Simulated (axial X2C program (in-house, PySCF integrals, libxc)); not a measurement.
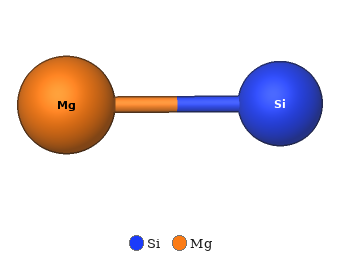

**Figure 1.** The molecule at the reference distance of 2.554 Å.

Run report: SiMg, relativistic diatomic calculation

System: SiMg, single determinant with Ω = 0 (not the lowest found).
Method: PBE0, two-component X2C with atomic mean-field Coulomb and Gaunt terms, Si dyall-v3z, Mg dyall-cv3z (cores contracted) (axial X2C program (in-house, PySCF integrals, libxc)).

Key numbers:

| quantity | value |
| --- | --- |
| outcome | converged |
| bond length rₑ | 2.533 Å |
| ωₑ | 323.9 cm⁻¹ |
| energy at the minimum | −490.10387 hartree |
| depth below the fragments | 0.34 eV |
| hardware | 1 CPU thread, shared host |
| wall time | 2 s |

Remarks:

Limits: 9 of the 10 points asked for were kept.

Input:
```
{"zs": [14, 12], "q": 0, "bas": ["dyall-v3z", "dyall-cv3z"], "levels": ["PBE0", "HF", "r2SCAN"], "cc": true, "r0": 2.55, "thr": -2.0, "nmax": 90, "npts": 10, "nst": 2, "ntry": 6}
```

The line is the task of a batch: nuclear charges, charge, bases, the levels to run, a first guess of the distance and further settings. This report covers PBE0 with spin-orbit coupling. The log is that of the reference distance 2.554 Å.

The run was one of a batch that the task file lists, launched with:
```bash
python <driver script> task.json out
```

Log:
```
two-component X2C + atomic mean field  PBE0
basis functions 130  fitting functions 607  grid points 4359
iter        total energy     max residual
   1       -490.100037652     7.77e-02
   2       -490.103824746     9.11e-04
   3       -490.103828371     3.38e-05
   4       -490.103828389     1.96e-05
   5       -490.103828397     1.28e-05
   6       -490.103828402     4.10e-06
   7       -490.103828403     9.48e-07
converged
one-electron -750.91891647  Coulomb 263.20701059  exact exchange -9.08112556  xc functional -28.06188066  nuclear repulsion 34.80883768  atomic mean-field constant -0.05775399
```

The points of the curve:

```csv
R (Å),E (hartree),"dipole (D; origin at the first atom, positive when the second is positive)",highest filled (eV),lowest empty (eV)
2.222,−490.090512,3.63,−4.80,−3.00
2.324,−490.098616,3.68,−4.70,−2.92
2.401,−490.101974,3.71,−4.64,−2.86
2.477,−490.103569,3.72,−4.59,−2.82
2.554,−490.103828,3.71,−4.55,−2.78
2.643,−490.102900,3.69,−4.51,−2.82
2.733,−490.101038,3.66,−4.47,−2.85
2.848,−490.097816,3.55,−4.45,−2.89
2.988,−490.093339,3.28,−4.45,−2.91
```

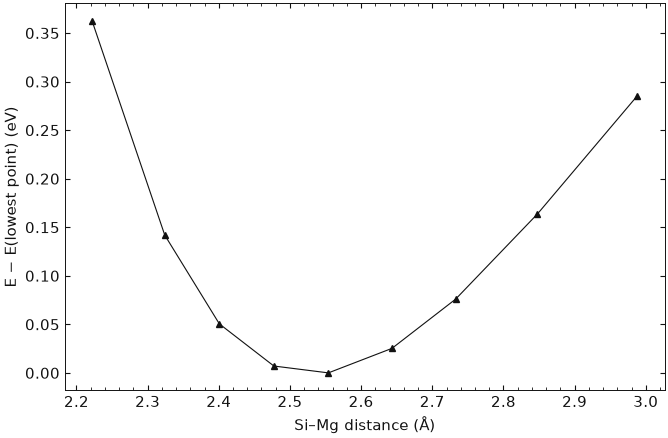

**Figure 2.** Energy at 9 bond lengths, for one set of occupations held fixed; the line joins the points. A polynomial of degree 6 through 9 points gives rₑ = 2.533 Å, ωₑ = 323.9 cm⁻¹, ωₑxₑ = 2.3 cm⁻¹ and Bₑ = 0.2035 cm⁻¹. The minimum lies 0.34 eV below Si + Mg, each computed as one determinant at the same level.

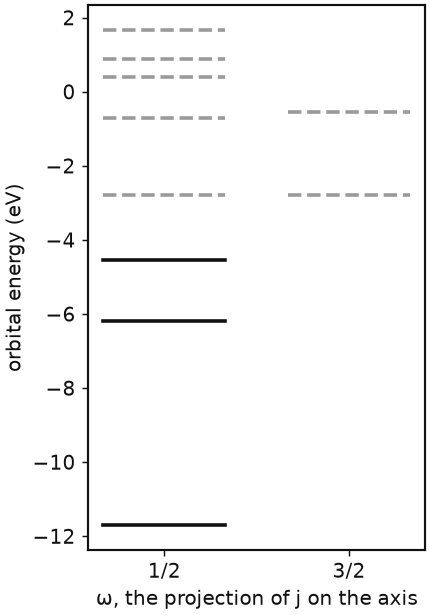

**Figure 3.** Orbital energies near the frontier at 2.55 Å, filled (solid) and empty (dashed); the Kramers partners at −ω are degenerate and not drawn. The highest filled spinor (1/2; 79 % Si p, 16 % Mg p) lies at −4.55 eV, the lowest empty one (1/2; 39 % Mg p, 35 % Si p) at −2.78 eV.
